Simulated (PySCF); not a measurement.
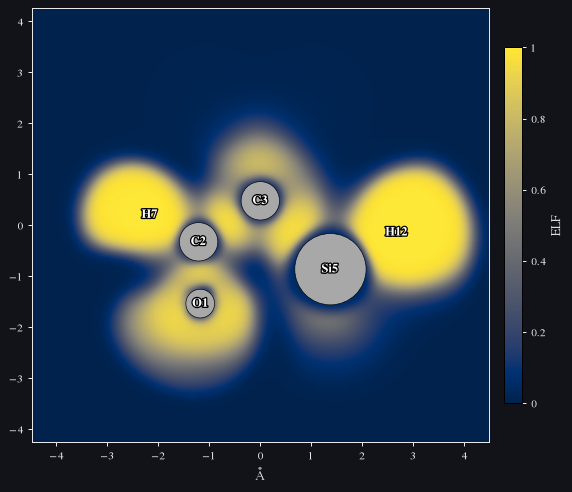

The picture shows: C₂H₁₀OSi₃ (SMILES O=CC([SiH3])([SiH3])[SiH3]). ELF on the plane of atoms O1, C2 and C3. Grey discs cover the atomic cores.

Geometry: GFN2-xTB.

Computed with PySCF 2.14.0, B3LYP/def2-SVPD, SCF density, gas phase.

Input file:

```
{"job": {"kind": "uv", "xc": "B3LYP", "basis": "def2-SVPD", "nstates": 8, "ntriplets": 3}, "charge": 0, "multiplicity": 1}
O     -0.725808    -2.023652     1.185853
C      0.045649    -1.088302     1.162801
C      0.015643    -0.088200     0.107933
Si     1.707444    -0.102915    -0.776598
Si    -1.433424    -0.706437    -0.993020
Si    -0.312240     1.617956     0.899482
H      0.805036    -0.974138     1.961364
H      1.706397     0.937254    -1.803399
H      2.771516     0.159625     0.197535
H      1.936155    -1.414433    -1.384394
H     -2.676023    -0.686552    -0.230628
H     -1.544387     0.250564    -2.104434
H     -1.123252    -2.022900    -1.537131
H     -0.328429     2.623444    -0.161339
H      0.745959     1.926174     1.866215
H     -1.597833     1.601458     1.598349
```

Run with:

```sh
OMP_NUM_THREADS=1 python probes_run.py task.json out
```

Describe what can be read from this map.

The plane passes through O, C, Si and H nuclei.
C–O (1.21 Å): the ELF peaks at about 0.85 between the atoms (a short, multiple covalent bond).
C–C (1.45 Å): the ELF peaks at about 0.95 between the atoms: a covalent bond.
C–Si (1.92 Å): the ELF peaks at about 0.95 between the atoms: a shared electron pair.
C–H (1.11 Å): the ELF climbs to about 1 towards the hydrogen, as it does in any bond to H (a covalent bond by its length).
Si–H (1.47 Å): the ELF climbs to about 1 towards the hydrogen.
The ELF also peaks beside O1, away from the bonds: lone-pair regions.

The TDDFT B3LYP/def2-SVPD run behind this (16 atoms in its input) took 75 s of wall time on one thread of Arm Neoverse N1, with a peak memory of 0.87 GiB. The host was shared with other jobs, which can slow a run.
